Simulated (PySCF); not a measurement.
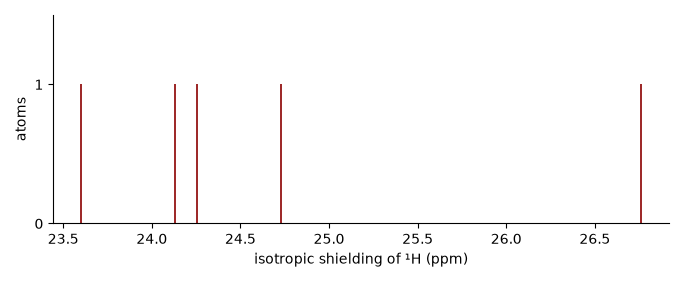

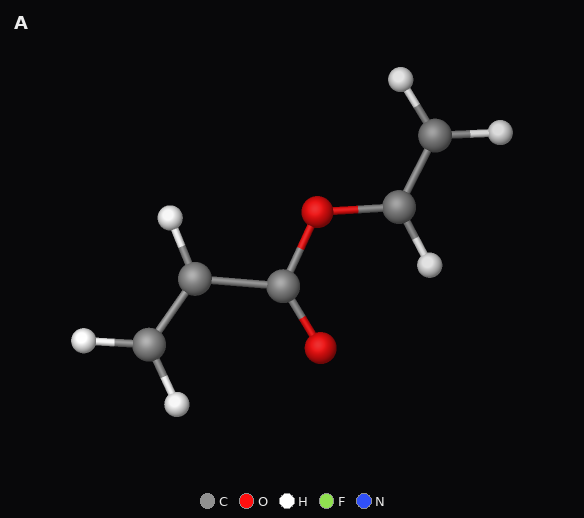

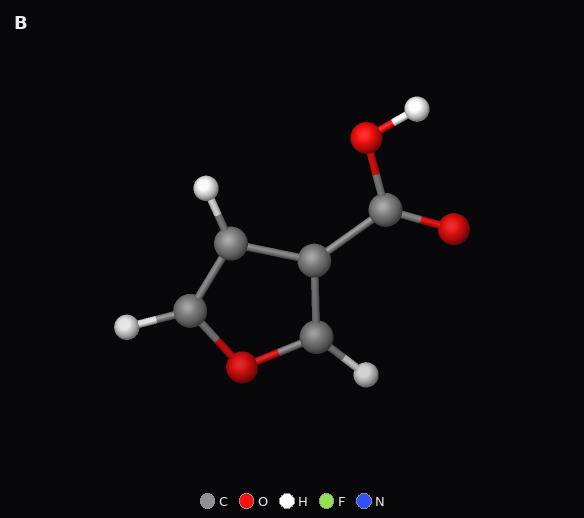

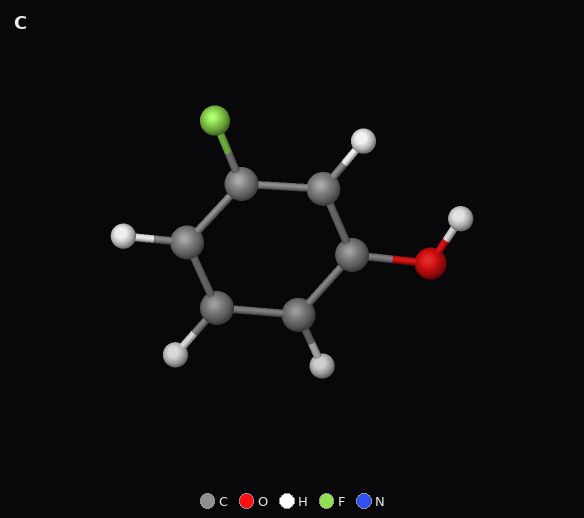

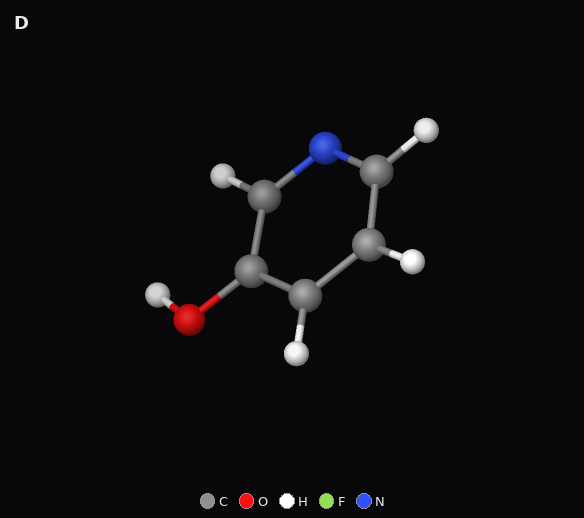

The sticks are computed shieldings of one of the molecules, for one fixed geometry (PBE0-D3(BJ)/def2-SVP) with near-equal lines merged to their mean. Low shielding means a high chemical shift. Method: GIAO LDA/pcSseg-1 NMR shielding, non-relativistic, gas phase (PySCF 2.14.0).

Match the spectrum to a structure.

Answer. C, `Oc1cccc(F)c1`. Its 5 H atoms give lines at 23.60, 24.13, 24.26, 24.73, 26.76 ppm.

Time and hardware: 4 timed runs behind this (LDA/pcSseg-1 NMR shielding; inputs of 12 to 13 atoms) needed 17 to 22 s of wall time each, on one thread (processor not recorded).
